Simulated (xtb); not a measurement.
# Run report: CH4ClGaS, energy and gradient calculation

CH4ClGaS, SMILES C[S][GaH][Cl], computed with GFN2-xTB (xtb 6.7.1).

The geometry comes from this level: PBE0-D4/def2-TZVP.

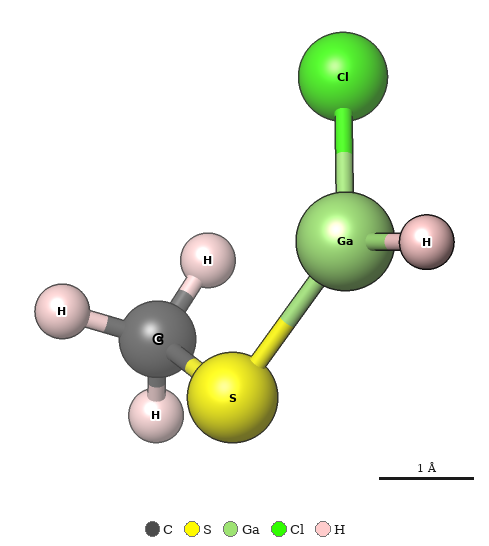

**Figure 1.** The input geometry (ball-and-stick view, seen at a tilt). Sticks mark near contacts. Bond lengths as drawn: Cl–Ga 2.15 Å, C–H 1.09 Å, C–S 1.82 Å, Ga–H 1.55 Å and Ga–S 2.17 Å.

### Input (coord)
```
$coord angs
    -0.2179000     1.3382000    -0.3376000  C
     0.7518000     0.5427000     0.9785000  S
     0.4526000    -1.5841000     0.6372000  Ga
    -0.8594000    -2.1191000    -0.9819000  Cl
    -0.9810000     0.6693000    -0.7306000  H
    -0.6931000     2.2174000     0.0955000  H
     0.4467000     1.6454000    -1.1435000  H
     1.1002000    -2.7099000     1.4824000  H
$end
```

### File input.inp
```
$chrg 0
$spin 0
$end
```

Machine: 1 thread of Intel Xeon @ 2.50GHz (Skylake/Cascade Lake), 128 GiB of memory available, shared host.

Launch command:
```bash
xtb coord --gfn 2 --grad --input input.inp -P 1 | tee xtb.out
```

### What the program printed
```
* xtb version 6.7.1
   ID    Z sym.   atoms
    1    6 C      1
    2   16 S      2
    3   31 Ga     3
    4   17 Cl     4
    5    1 H      5-8

           -------------------------------------------------
          |                Calculation Setup                |
           -------------------------------------------------

          program call               : xtb coord --gfn 2 --grad --input input.inp -P 1
          coordinate file            : coord
          omp threads                :                     1

           -------------------------------------------------
          |                 G F N 2 - x T B                 |
           -------------------------------------------------

      * Hamiltonian:
        H0-scaling (s, p, d)           1.850000    2.230000    2.230000
        zeta-weighting                 0.500000
      * Dispersion:
        s8                             2.700000
        a1                             0.520000
        a2                             5.000000
        s9                             5.000000
      * Repulsion:
        kExp                           1.500000    1.000000
        rExp                           1.000000
      * Coulomb:
        alpha                          2.000000
        third order                    shell-resolved
        anisotropic                    true
        a3                             3.000000
        a5                             4.000000
        cn-shift                       1.200000
        cn-exp                         4.000000
        max-rad                        5.000000

          ...................................................
          :                      SETUP                      :
          :.................................................:
          :  # basis functions                  38          :
          :  # atomic orbitals                  35          :
          :  # shells                           15          :
          :  # electrons                        24          :
          :  max. iterations                   250          :
          :  Hamiltonian                  GFN2-xTB          :
          :  restarted?                      false          :
          :  GBSA solvation                  false          :
          :  PC potential                    false          :
          :  electronic temp.          300.0000000     K    :
          :  accuracy                    1.0000000          :
          :  -> integral cutoff          0.2500000E+02      :
          :  -> integral neglect         0.1000000E-07      :
          :  -> SCF convergence          0.1000000E-05 Eh   :
          :  -> wf. convergence          0.1000000E-03 e    :
          :  Broyden damping             0.4000000          :
          :  net charge                          0          :
          :  unpaired electrons                  0          :
          ...................................................

 iter      E             dE          RMSdq      gap      omega  full diag
   1    -13.2818615 -0.132819E+02  0.123E+01    3.97       0.0  T
   2    -13.3222398 -0.403784E-01  0.697E+00    3.74       1.0  T
   3    -13.3222994 -0.596282E-04  0.214E+00    3.62       1.0  T
   4    -13.3241493 -0.184991E-02  0.607E-01    3.65       1.0  T
   5    -13.3242151 -0.657602E-04  0.468E-01    3.63       1.0  T
   6    -13.3242571 -0.419750E-04  0.180E-01    3.64       1.0  T
   7    -13.3242671 -0.100688E-04  0.491E-02    3.65       1.0  T
   8    -13.3242708 -0.362649E-05  0.268E-02    3.64       1.3  T
   9    -13.3242723 -0.157080E-05  0.125E-02    3.64       2.8  T
  10    -13.3242726 -0.227828E-06  0.363E-03    3.64       9.7  T
  11    -13.3242726 -0.268300E-07  0.135E-03    3.64      26.1  T
  12    -13.3242726 -0.536190E-08  0.636E-04    3.64      55.6  T
  13    -13.3242726 -0.765583E-09  0.491E-04    3.64      72.0  T

   *** convergence criteria satisfied after 13 iterations ***

         #    Occupation            Energy/Eh            Energy/eV
      -------------------------------------------------------------
         1        2.0000           -1.0672095             -29.0402
       ...           ...                  ...                  ...
         6        2.0000           -0.5126130             -13.9489
         7        2.0000           -0.4919591             -13.3869
         8        2.0000           -0.4528331             -12.3222
         9        2.0000           -0.4514944             -12.2858
        10        2.0000           -0.4495094             -12.2318
        11        2.0000           -0.4220975             -11.4859
        12        2.0000           -0.3949043             -10.7459 (HOMO)
        13                         -0.2610165              -7.1026 (LUMO)
        14                         -0.2108068              -5.7363
        15                         -0.1833744              -4.9899
        16                         -0.0831491              -2.2626
        17                         -0.0400578              -1.0900
       ...                                ...                  ...
        35                          1.4535735              39.5537
      -------------------------------------------------------------
                  HL-Gap            0.1338878 Eh            3.6433 eV
             Fermi-level           -0.3279604 Eh           -8.9243 eV

 SCC (total)                   0 d,  0 h,  0 min,  0.010 sec
 SCC setup                      ...        0 min,  0.000 sec (  0.951%)
 Dispersion                     ...        0 min,  0.000 sec (  0.367%)
 classical contributions        ...        0 min,  0.000 sec (  0.165%)
 integral evaluation            ...        0 min,  0.001 sec ( 14.257%)
 iterations                     ...        0 min,  0.006 sec ( 56.760%)
 molecular gradient             ...        0 min,  0.003 sec ( 26.180%)
 printout                       ...        0 min,  0.000 sec (  1.200%)

         :::::::::::::::::::::::::::::::::::::::::::::::::::::
         ::                     SUMMARY                     ::
         :::::::::::::::::::::::::::::::::::::::::::::::::::::
         :: total energy             -13.252244053311 Eh    ::
         :: gradient norm              0.031351736618 Eh/a0 ::
         :: HOMO-LUMO gap              3.643273239969 eV    ::
         ::.................................................::
         :: SCC energy               -13.324269156443 Eh    ::
         :: -> isotropic ES            0.018392462510 Eh    ::
         :: -> anisotropic ES         -0.000463404922 Eh    ::
         :: -> anisotropic XC          0.004979129559 Eh    ::
         :: -> dispersion             -0.005535251263 Eh    ::
         :: repulsion energy           0.072025103132 Eh    ::
         :: add. restraining           0.000000000000 Eh    ::
         :: total charge              -0.000000000000 e     ::
         :::::::::::::::::::::::::::::::::::::::::::::::::::::

           -------------------------------------------------
          |                Property Printout                |
           -------------------------------------------------

    * Orbital Energies and Occupations

         #    Occupation            Energy/Eh            Energy/eV
      -------------------------------------------------------------
         1        2.0000           -1.0672095             -29.0402
         2        2.0000           -0.7246430             -19.7185
         3        2.0000           -0.6186725             -16.8349
         4        2.0000           -0.5811679             -15.8144
         5        2.0000           -0.5137785             -13.9806
         6        2.0000           -0.5126130             -13.9489
         7        2.0000           -0.4919591             -13.3869
         8        2.0000           -0.4528331             -12.3222
         9        2.0000           -0.4514944             -12.2858
        10        2.0000           -0.4495094             -12.2318
        11        2.0000           -0.4220975             -11.4859
        12        2.0000           -0.3949043             -10.7459 (HOMO)
        13                         -0.2610165              -7.1026 (LUMO)
        14                         -0.2108068              -5.7363
        15                         -0.1833744              -4.9899
        16                         -0.0831491              -2.2626
        17                         -0.0400578              -1.0900
        18                         -0.0238003              -0.6476
        19                         -0.0081137              -0.2208
        20                          0.0028509               0.0776
        21                          0.0069654               0.1895
        22                          0.0117999               0.3211
        23                          0.0146312               0.3981
       ...                                ...                  ...
        35                          1.4535735              39.5537
      -------------------------------------------------------------
                  HL-Gap            0.1338878 Eh            3.6433 eV
             Fermi-level           -0.3279604 Eh           -8.9243 eV

     #   Z          covCN         q      C6AA      α(0)
     1   6 C        3.745    -0.052    21.577     6.626
     2  16 S        1.836    -0.165   148.012    20.477
     3  31 Ga       2.565     0.130   215.439    32.916
     4  17 Cl       0.790    -0.145   103.550    15.566
     5   1 H        0.925     0.090     1.876     2.142
     6   1 H        0.925     0.076     2.016     2.220
     7   1 H        0.925     0.073     2.057     2.243
     8   1 H        0.906    -0.007     3.194     2.796

 Mol. C6AA /au·bohr⁶  :       2225.998455
 Mol. C8AA /au·bohr⁸  :     121370.107251
 Mol. α(0) /au        :         84.986695

Wiberg/Mayer (AO) data.
largest (>0.10) Wiberg bond orders for each atom

 ---------------------------------------------------------------------------
     #   Z sym  total        # sym  WBO       # sym  WBO       # sym  WBO
 ---------------------------------------------------------------------------
     1   6 C    3.968 --     6 H    0.980     7 H    0.979     2 S    0.967
                             5 H    0.949
     2  16 S    2.388 --     3 Ga   1.131     1 C    0.967     8 H    0.162
                             4 Cl   0.105
     3  31 Ga   3.241 --     4 Cl   1.246     2 S    1.131     8 H    0.740
     4  17 Cl   1.456 --     3 Ga   1.246     2 S    0.105
     5   1 H    0.992 --     1 C    0.949
     6   1 H    0.992 --     1 C    0.980
     7   1 H    0.995 --     1 C    0.979
     8   1 H    0.998 --     3 Ga   0.740     2 S    0.162
 ---------------------------------------------------------------------------

Topologies differ in total number of bonds
Writing topology from bond orders to xtbtopo.mol

molecular dipole:
                 x           y           z       tot (Debye)
 q only:       -0.088       0.589      -0.135
   full:       -0.091       0.131      -0.169       0.592
molecular quadrupole (traceless):
                xx          xy          yy          xz          yz          zz
 q only:       -0.112      -2.735       0.633      -1.069      -3.385      -0.520
  q+dip:       -0.439      -4.126       1.694      -1.863      -5.067      -1.256
   full:        0.399      -4.157       0.751      -3.825      -5.067      -1.150

           -------------------------------------------------
          | TOTAL ENERGY              -13.252244053311 Eh   |
          | GRADIENT NORM               0.031351736618 Eh/α |
          | HOMO-LUMO GAP               3.643273239969 eV   |
           -------------------------------------------------

------------------------------------------------------------------------
------------------------------------------------------------------------
 total:
 *  cpu-time:     0 d,  0 h,  0 min,  0.021 sec
 * ratio c/w:     0.999 speedup
 SCF:
 *  cpu-time:     0 d,  0 h,  0 min,  0.010 sec
 * ratio c/w:     0.999 speedup
```

### Standard error
```
normal termination of xtb
```

### Summary

```tsv
quantity	value
outcome	converged
electrons treated	24
total energy	−13.252244 hartree
dispersion energy	−0.005535 hartree
basis functions	38
largest force	1.137 eV/Å
HOMO	−10.75 eV
LUMO	−7.10 eV
dipole moment	0.59 D
peak memory	0.07 GiB
```
